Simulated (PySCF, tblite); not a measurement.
# C₅H₁₂BN₂P: geometry, infrared bands and NMR shifts

Aim: predict the infrared bands and NMR shifts of C₅H₁₂BN₂P (`C=C(CCC#N)[B@H-]([NH3+])P`).

The runs use tblite 0.8.0 and PySCF 2.14.0, with density-fitted response routines of our own; the level of theory stands in each step. All values are computed, except where a source is named. Atoms are numbered from 0 throughout.

## 1. Starting geometry

21 atoms, charge 0, multiplicity 1; geometry from: force field or distance geometry start.

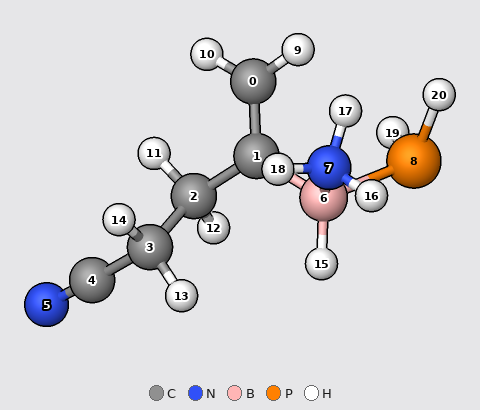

The starting geometry (carbon grey, nitrogen blue, boron pink, phosphorus orange, hydrogen white), atoms numbered.

## 2. Relaxing the molecule with GFN2-xTB

The job: settings as JSON, then the geometry in Å.

```
{"job": {"kind": "relax", "xc": "GFN2-xTB", "basis": "xTB"}, "charge": 0, "multiplicity": 1}
C     -0.399300     0.893000    -1.380200
C     -0.047800     0.413600    -0.183500
C      1.382500     0.582100     0.221700
C      2.128800    -0.669500     0.470400
C      3.501200    -0.255200     0.857000
N      4.577100     0.091500     1.141600
B     -1.117100    -0.299200     0.723100
N     -1.772400    -1.382600    -0.135900
P     -2.538000     1.003100     1.022600
H     -1.439300     0.796100    -1.720400
H      0.348600     1.378900    -1.980200
H      1.921200     1.130900    -0.595400
H      1.484900     1.235700     1.119500
H      1.759400    -1.271900     1.329900
H      2.256800    -1.310600    -0.412200
H     -0.710000    -0.697300     1.765600
H     -2.461000    -1.918200     0.441700
H     -2.335800    -0.923700    -0.903200
H     -1.063400    -1.967800    -0.598500
H     -1.968000     2.338500     0.825400
H     -3.517300     0.849600    -0.068200
```

Started as:

```
> OMP_NUM_THREADS=1 python probes_run.py task.json out
```

The driver reads the jobs from task.json and runs them one after another.

Output:

```text
step      E/eV     max force
  0    -715.65683    2.828
  1    -715.89159    7.337
  2    -716.02477    4.921
  3    -716.25711    1.297
  4    -716.36072    0.769
  5    -716.45426    1.303
  6    -716.49130    0.438
  7    -716.50371    0.403
  8    -716.51448    0.315
  9    -716.52123    0.275
 10    -716.52633    0.173
 11    -716.53199    0.224
 12    -716.53785    0.281
 13    -716.54329    0.178
 14    -716.54879    0.178
 15    -716.55520    0.222
 16    -716.56215    0.297
 17    -716.56841    0.211
 18    -716.57321    0.158
 19    -716.57738    0.181
 20    -716.58191    0.195
 21    -716.58646    0.176
 22    -716.59077    0.162
 23    -716.59518    0.180
 24    -716.59971    0.202
 25    -716.60364    0.168
 26    -716.60659    0.113
 27    -716.60900    0.113
 28    -716.61150    0.149
 29    -716.61408    0.148
 30    -716.61630    0.122
 31    -716.61815    0.096
 32    -716.61999    0.125
 33    -716.62180    0.148
 34    -716.62341    0.126
 35    -716.62484    0.076
 36    -716.62623    0.092
 37    -716.62770    0.104
 38    -716.62939    0.135
 39    -716.63141    0.139
 40    -716.63394    0.126
 41    -716.63730    0.145
 42    -716.64123    0.197
 43    -716.64493    0.168
 44    -716.64751    0.247
 45    -716.65118    0.133
 46    -716.65505    0.236
 47    -716.65950    0.257
 48    -716.66326    0.219
 49    -716.66691    0.163
 50    -716.66981    0.206
 51    -716.67244    0.270
 52    -716.67464    0.152
 53    -716.67696    0.100
 54    -716.67826    0.138
 55    -716.68051    0.160
 56    -716.68205    0.100
 57    -716.68347    0.080
 58    -716.68477    0.111
 59    -716.68592    0.134
 60    -716.68671    0.076
 61    -716.68726    0.059
 62    -716.68774    0.068
 63    -716.68831    0.067
 64    -716.68886    0.050
 65    -716.68932    0.052
 66    -716.68985    0.052
 67    -716.69047    0.055
 68    -716.69103    0.049
 69    -716.69144    0.041
 70    -716.69178    0.040
 71    -716.69217    0.054
 72    -716.69266    0.064
 73    -716.69316    0.047
 74    -716.69354    0.040
 75    -716.69380    0.038
 76    -716.69401    0.031
 77    -716.69425    0.030
 78    -716.69445    0.029
 79    -716.69461    0.028
 80    -716.69477    0.026
 81    -716.69495    0.028
 82    -716.69514    0.032
 83    -716.69530    0.036
 84    -716.69543    0.029
 85    -716.69555    0.024
 86    -716.69568    0.027
 87    -716.69581    0.031
 88    -716.69591    0.033
 89    -716.69602    0.027
 90    -716.69618    0.043
 91    -716.69644    0.075
 92    -716.69687    0.099
 93    -716.69746    0.087
 94    -716.69818    0.069
 95    -716.69910    0.067
 96    -716.70042    0.132
 97    -716.70220    0.191
 98    -716.70377    0.168
 99    -716.70477    0.149
100    -716.70557    0.061
101    -716.70635    0.083
102    -716.70766    0.155
103    -716.70845    0.156
104    -716.70954    0.081
105    -716.71034    0.088
106    -716.71127    0.195
107    -716.71212    0.059
108    -716.71286    0.089
109    -716.71350    0.077
110    -716.71424    0.062
111    -716.71525    0.101
112    -716.71672    0.093
113    -716.71753    0.126
114    -716.71837    0.061
115    -716.71905    0.090
116    -716.71983    0.141
117    -716.72058    0.107
118    -716.72112    0.074
119    -716.72140    0.045
120    -716.72152    0.032
121    -716.72164    0.047
122    -716.72178    0.053
123    -716.72201    0.040
124    -716.72216    0.031
125    -716.72237    0.049
126    -716.72259    0.077
127    -716.72288    0.097
128    -716.72321    0.087
129    -716.72355    0.055
130    -716.72387    0.037
131    -716.72414    0.046
132    -716.72444    0.061
133    -716.72477    0.067
134    -716.72515    0.047
135    -716.72556    0.048
136    -716.72602    0.039
137    -716.72646    0.043
138    -716.72687    0.045
139    -716.72716    0.037
140    -716.72738    0.048
141    -716.72753    0.025
142    -716.72766    0.021
143    -716.72773    0.020
144    -716.72781    0.027
145    -716.72792    0.037
146    -716.72807    0.041
147    -716.72825    0.031
148    -716.72843    0.027
149    -716.72863    0.030
150    -716.72886    0.039
151    -716.72911    0.037
152    -716.72933    0.028
153    -716.72948    0.020
154    -716.72959    0.022
155    -716.72967    0.020
156    -716.72971    0.022
157    -716.72975    0.011
158    -716.72977    0.009
```

Relaxation path: (not every step is listed)

```
step  energy from step 0 (eV)  largest force (eV/Å)
   0                   0.0000                2.8283
   1                  -0.2348                7.3375
   2                  -0.3679                4.9212
   3                  -0.6003                1.2966
   4                  -0.7039                0.7693
   5                  -0.7974                1.3027
   6                  -0.8345                0.4382
   7                  -0.8469                0.4031
   8                  -0.8577                0.3148
  22                  -0.9339                0.1624
  36                  -0.9694                0.0919
  50                  -1.0130                0.2061
  64                  -1.0320                0.0495
  78                  -1.0376                0.0291
  92                  -1.0400                0.0987
 106                  -1.0544                0.1949
 120                  -1.0647                0.0318
 134                  -1.0683                0.0474
 148                  -1.0716                0.0269
 153                  -1.0726                0.0205
 154                  -1.0728                0.0218
 155                  -1.0728                0.0205
 156                  -1.0729                0.0218
 157                  -1.0729                0.0114
 158                  -1.0729                0.0093
```

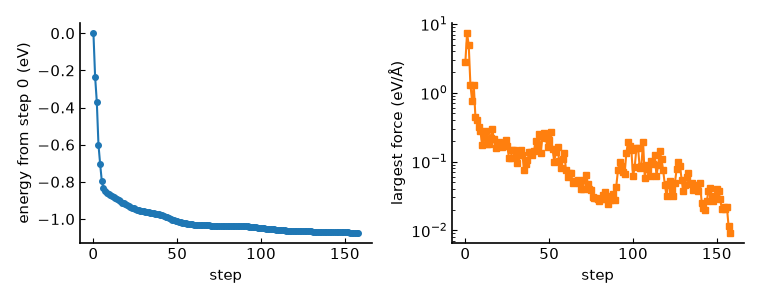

Energy and force, step by step.

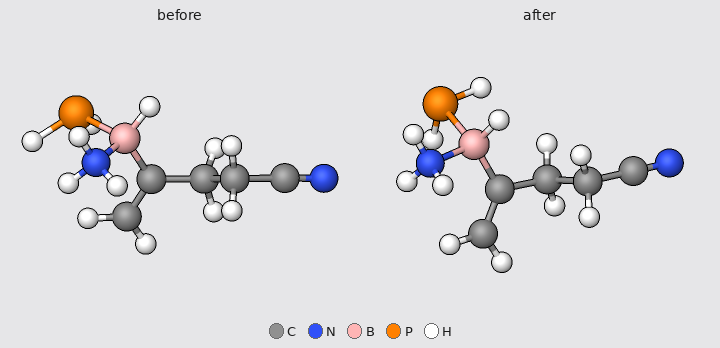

Before and after, at one scale.

Distances of close pairs at the start and the end, largest changes first:

```
  bond  before (Å)  after (Å)  change (Å)
 B6–N7       1.530      1.635      +0.105
P8–H20       1.474      1.389      -0.085
P8–H19       1.465      1.381      -0.084
 C2–C3       1.478      1.539      +0.061
 C3–C4       1.485      1.438      -0.047
 B6–P8       1.951      1.995      +0.044
N7–H17       1.057      1.017      -0.040
N7–H16       1.046      1.017      -0.030
```

The final coordinates are the input of the step that follows.

## 3. Vibrational analysis with GFN2-xTB

The job: settings as JSON, then the geometry in Å.

```
{"job": {"kind": "ir", "xc": "GFN2-xTB", "basis": "xTB"}, "charge": 0, "multiplicity": 1}
C     -0.188244     0.191318    -1.764321
C     -0.074766     0.164752    -0.439195
C      1.168064     0.766120     0.175227
C      2.207366    -0.338362     0.437024
C      3.389916     0.198540     1.053651
N      4.326552     0.641478     1.538331
B     -1.145091    -0.435008     0.580000
N     -2.234150    -1.328076    -0.249731
P     -2.270093     0.993548     1.400715
H     -1.029801    -0.223988    -2.299282
H      0.560433     0.645667    -2.397190
H      1.607030     1.517572    -0.486055
H      0.916274     1.245989     1.123307
H      1.780780    -1.099438     1.095465
H      2.490560    -0.812906    -0.507333
H     -0.698689    -1.139522     1.428627
H     -2.926411    -1.689071     0.401225
H     -2.690245    -0.715104    -0.920874
H     -1.774686    -2.090742    -0.739802
H     -1.269717     1.600192     2.134348
H     -2.154002     1.923984     0.376435
```

Output:

```text
mode    cm-1     km/mol
  1      25.3      2.95
  2      49.6      2.59
  3      64.1      3.73
  4     112.0      9.76
  5     118.7      5.32
  6     157.3      6.03
  7     168.7      0.51
  8     180.9      8.16
  9     239.2     21.16
 10     260.6     11.65
 11     357.5      7.64
 12     391.6      4.04
 13     422.8      2.84
 14     498.2      1.35
 15     543.5      3.93
 16     579.4      0.33
 17     653.8     25.73
 18     691.5      9.14
 19     697.1     13.55
 20     713.1      9.72
 21     773.4     40.92
 22     788.8     14.56
 23     834.4     28.11
 24     862.6      3.59
 25     885.5     23.34
 26     973.4      2.14
 27     991.2     14.24
 28    1002.2     10.24
 29    1005.1    100.11
 30    1054.2     11.88
 31    1071.4     74.39
 32    1105.9      6.06
 33    1161.9     16.63
 34    1216.7      4.44
 35    1235.8     35.40
 36    1242.6    216.92
 37    1251.3      8.12
 38    1321.1      4.50
 39    1429.4      3.99
 40    1442.8      0.34
 41    1475.9     51.61
 42    1482.5      5.14
 43    1492.4     47.46
 44    1675.4     12.77
 45    2272.3    201.33
 46    2387.2    175.69
 47    2409.2    248.50
 48    2464.7    162.78
 49    2950.0      5.03
 50    2962.8     24.43
 51    2972.3     33.01
 52    2981.5     37.79
 53    3060.2     78.32
 54    3065.2     85.12
 55    3388.5     12.72
 56    3398.3     22.05
 57    3408.1     23.36
```

Which atoms move in the most intense modes:

```
cm⁻¹  km/mol                                  atoms
1005   100.1                      H15 59 %, B6 15 %
1243   216.9  H16 28 %, H17 28 %, H18 25 %, N7 13 %
2272   201.3                     H20 77 %, H19 20 %
2387   175.7                     H19 77 %, H20 20 %
2409   248.5                       C4 60 %, N5 39 %
2465   162.8                               H15 93 %
3060    78.3                      H9 74 %, H10 21 %
3065    85.1                      H10 72 %, H9 19 %
```

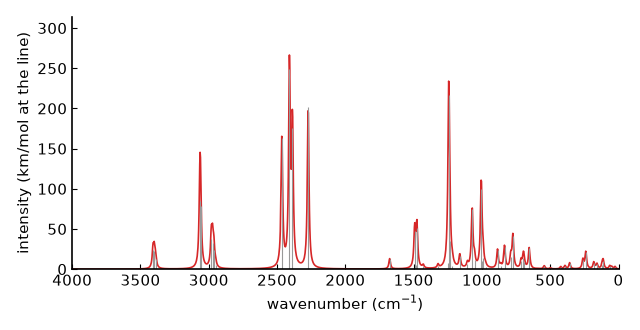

The infrared spectrum from these modes, unscaled. Lines are broadened to a width of 14 cm⁻¹ (Lorentzian).

## 4. Nuclear shieldings: PBE0/pcSseg-1

Same as in step 3 but for these lines:

```diff
@@ -1,2 +1,2 @@
-{"job": {"kind": "ir", "xc": "GFN2-xTB", "basis": "xTB"}, "charge": 0, "multiplicity": 1}
+{"job": {"kind": "nmr", "xc": "PBE0", "basis": "pcSseg-1"}, "charge": 0, "multiplicity": 1}
 C     -0.188244     0.191318    -1.764321
```

With the program's defaults for keys left out, this is: GIAO PBE0/pcSseg-1 NMR shielding, non-relativistic, gas phase.

Output:

```text
coarse grid: 17704 points
cycle   1  E = -672.7176651160  dE =  1.000e+00  |g| = 5.630e-01  |ddm| = 4.081e+00
cycle   2  E = -672.6086946608  dE =  1.090e-01  |g| = 9.277e-01  |ddm| = 1.528e+00
cycle   3  E = -672.7992328431  dE = -1.905e-01  |g| = 2.099e-01  |ddm| = 8.994e-01
cycle   4  E = -672.8087924099  dE = -9.560e-03  |g| = 5.609e-02  |ddm| = 2.102e-01
cycle   5  E = -672.8094581552  dE = -6.657e-04  |g| = 2.340e-02  |ddm| = 8.321e-02
cycle   6  E = -672.8095900992  dE = -1.319e-04  |g| = 5.807e-03  |ddm| = 2.547e-02
cycle   7  E = -672.8095983402  dE = -8.241e-06  |g| = 1.871e-03  |ddm| = 8.792e-03
final grid: 165624 points
cycle   8  E = -672.8571350968  dE = -5.770e-05  |g| = 9.866e-03  |ddm| = 4.109e-02
cycle   9  E = -672.8571252134  dE =  9.883e-06  |g| = 1.174e-02  |ddm| = 2.308e-02
cycle  10  E = -672.8571604905  dE = -3.528e-05  |g| = 7.594e-04  |ddm| = 1.353e-02
cycle  11  E = -672.8571606133  dE = -1.228e-07  |g| = 3.085e-04  |ddm| = 1.125e-03
cycle  12  E = -672.8571606254  dE = -1.205e-08  |g| = 1.917e-04  |ddm| = 3.139e-04
cycle  13  E = -672.8571606329  dE = -7.569e-09  |g| = 4.425e-05  |ddm| = 1.514e-04
cycle  14  E = -672.8571606334  dE = -4.486e-10  |g| = 8.930e-06  |ddm| = 4.848e-05
converged SCF energy = -672.8571606334

GIAO shielding tensors (ppm)
atom      isotropic    diamagn.    paramagn.     s11        s22        s33       span
  0 C       77.302     255.616    -178.314    -23.025    100.488    154.443    177.468
  1 C        9.181     261.219    -252.038   -124.795    -20.831    173.171    297.966
  2 C      145.653     249.717    -104.064    130.410    138.630    167.919     37.509
  3 C      166.574     247.694     -81.120    148.544    167.530    183.647     35.103
  4 C       62.253     257.568    -195.315    -56.061    -51.424    294.242    350.303
  5 N      -28.070     339.466    -367.536   -194.204   -189.987    299.983    494.187
  6 B      119.441     190.685     -71.244    105.465    117.371    135.485     30.020
  7 N      215.600     318.138    -102.538    198.813    212.568    235.417     36.604
  8 P      546.717     968.615    -421.898    435.692    585.858    618.601    182.909
  9 H       27.376      34.849      -7.474     24.975     25.223     31.930      6.955
 10 H       26.563      33.109      -6.546     23.878     24.805     31.007      7.129
 11 H       29.219      33.421      -4.202     25.400     29.107     33.149      7.749
 12 H       28.925      33.839      -4.914     24.183     29.921     32.671      8.487
 13 H       29.221      29.751      -0.530     23.832     30.583     33.249      9.416
 14 H       29.767      28.916       0.851     24.697     30.191     34.412      9.715
 15 H       29.017      32.565      -3.548     26.090     29.233     31.728      5.639
 16 H       28.277      28.439      -0.162     21.877     25.119     37.834     15.957
 17 H       28.481      31.311      -2.829     23.881     25.539     36.024     12.143
 18 H       28.575      31.025      -2.450     22.247     24.641     38.836     16.589
 19 H       29.932      31.838      -1.906     25.022     28.318     36.455     11.433
 20 H       31.017      32.029      -1.012     27.148     29.105     36.799      9.651
```

It took 83 s on 1 thread of Arm Neoverse N1, shared host; peak memory 0.98 GiB.

Shifts follow as δ = σ(reference) − σ, with reference shieldings (ppm) from runs at the same level and on the same kind of geometry: 1H TMS 31.72, 13C TMS 186.9, 15N NH3 267.7, 31P H3PO4 318.4, 11B BF3·OEt2 100.1. The references are single molecules in the gas phase, so shifts against H2O, NH3, PH3, H3PO4 or CFCl3 are not on the usual liquid scales and can be off by tens of ppm. Atoms listed in one row are averaged.

```
        atoms                                     environment  σ (ppm)  δ (ppm)  δ scaled to CDCl3
           C1                 fully substituted alkene carbon      9.2    177.7              171.6
           C4                                  nitrile carbon     62.3    124.7              119.8
           C0                            terminal =CH2 carbon     77.3    109.6              105.1
           C2                                 allylic sp3 CH2    145.7     41.3               38.4
           C3                          sp3 CH2 α to a nitrile    166.6     20.4               17.9
          H10              hydrogen on a terminal =CH2 carbon    26.56     5.15               4.96
           H9              hydrogen on a terminal =CH2 carbon    27.38     4.34               4.20
H16, H17, H18  hydrogen on a donor nitrogen of a Lewis adduct    28.44     3.27                  –
          H12                  hydrogen on an allylic sp3 CH2    28.93     2.79               2.74
          H15           hydrogen on a boron bonded to C, N, P    29.02     2.70                  –
          H11                  hydrogen on an allylic sp3 CH2    29.22     2.50               2.46
          H13           hydrogen on an sp3 CH2 α to a nitrile    29.22     2.50               2.46
          H14           hydrogen on an sp3 CH2 α to a nitrile    29.77     1.95               1.94
     H19, H20            hydrogen on a phosphorus bonded to B    30.47     1.24                  –
           N5                                nitrile nitrogen    -28.1    295.8                  –
           N7                donor nitrogen of a Lewis adduct    215.6     52.1                  –
           B6                      boron bonded to C, N, P, H    119.4    -19.4                  –
           P8                     phosphorus bonded to B, 2 H    546.7   -228.3                  –
```

The scaled column applies a straight-line fit of computed shieldings to shifts measured in CDCl3 (root-mean-square error 0.16 ppm for H, 1.9 ppm for C).

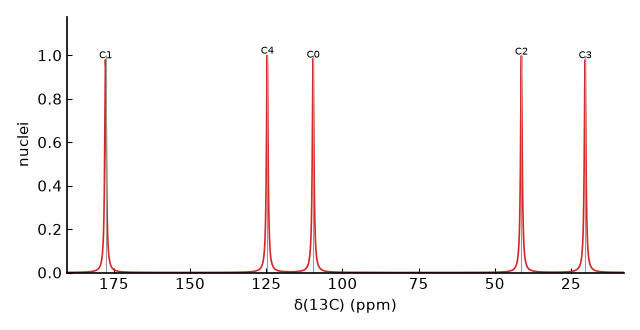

13C lines at the computed shifts, without couplings. Lines are broadened to a width of 0.63 ppm (Lorentzian).

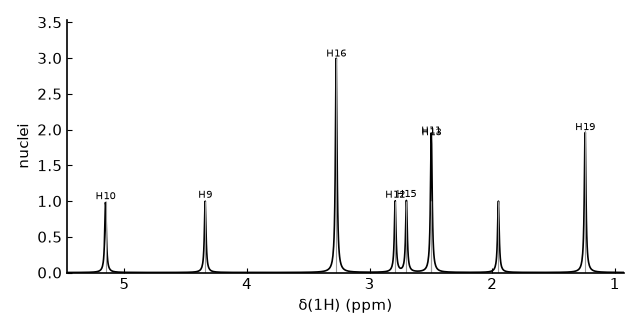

1H lines at the computed shifts, without couplings. Lines are broadened to a width of 0.02 ppm (Lorentzian).

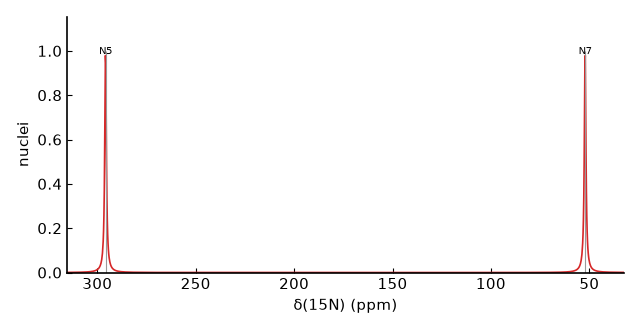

15N lines at the computed shifts, without couplings. Lines are broadened to a width of 0.97 ppm (Lorentzian).

Charges from the same density, by scheme (e):

```
atoms  Mulliken    IAO  Hirshfeld  ESP fit
   C0     -0.15  -0.37      -0.14    -0.37
   C1     -0.44  -0.07      -0.06    -0.52
   C2     -0.16  -0.23      -0.06     0.23
   C3     -0.20  -0.29      -0.04    -0.18
   C4      0.05   0.14       0.08     0.35
   N5     -0.25  -0.26      -0.24    -0.49
   B6      0.02  -0.22      -0.02     0.76
   N7     -0.34  -0.41      -0.08    -1.12
   P8     -0.15  -0.03      -0.07    -0.65
```

Hirshfeld charges:

C0 -0.14; C1 -0.06; C2 -0.06; C3 -0.04; C4 0.08; N5 -0.24; B6 -0.02; N7 -0.08; P8 -0.07; H9 0.02; H10 0.03; H11 0.04; H12 0.04; H13 0.06; H14 0.06; H15 -0.09; H16 0.17; H17 0.16; H18 0.17; H19 -0.01; H20 -0.03

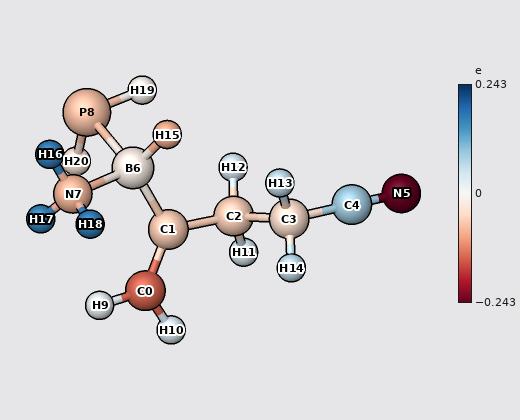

Hirshfeld charges, as colours on the atoms.

Mayer bond orders: C0–C1 1.92, C1–C2 1.07, C2–C3 1.00, C3–C4 1.03, C4–N5 3.07, C1–B6 0.88, B6–N7 0.60, B6–P8 1.01.

## 5. Outcome

| quantity | value |
| --- | --- |
| strongest single infrared mode (GFN2-xTB) | 2409 cm⁻¹, 248 km/mol |
| zero-point energy (GFN2-xTB) | 103.5 kcal/mol |
| 13C shifts against TMS (PBE0/pcSseg-1) | 177.7, 124.7, 109.6, 41.3, 20.4 ppm |
| 1H shifts against TMS (PBE0/pcSseg-1, means over atoms taken as alike) | 5.15, 4.34, 3.27, 2.79, 2.70, 2.50, 2.50, 1.95, 1.24 ppm |
| 15N shifts against NH3 (PBE0/pcSseg-1) | 295.8, 52.1 ppm |
| 11B shifts against BF3·OEt2 (PBE0/pcSseg-1) | -19.4 ppm |
| 31P shifts against H3PO4 (PBE0/pcSseg-1) | -228.3 ppm |

In words: Over 158 steps the energy fell by 1.073 eV; of the close pairs, B6–N7 changed most, 1.530 to 1.635 Å. No mode is imaginary among the 57: a minimum at this level. The strongest single mode, at 2409 cm⁻¹, moves mainly C4 and N5. Unscaled tight-binding wavenumbers are off by several per cent, some by more. Its intensities can rank the bands wrongly. At PBE0/pcSseg-1: The widest tensor belongs to N5: span 494 ppm, with a paramagnetic part of -368 ppm.
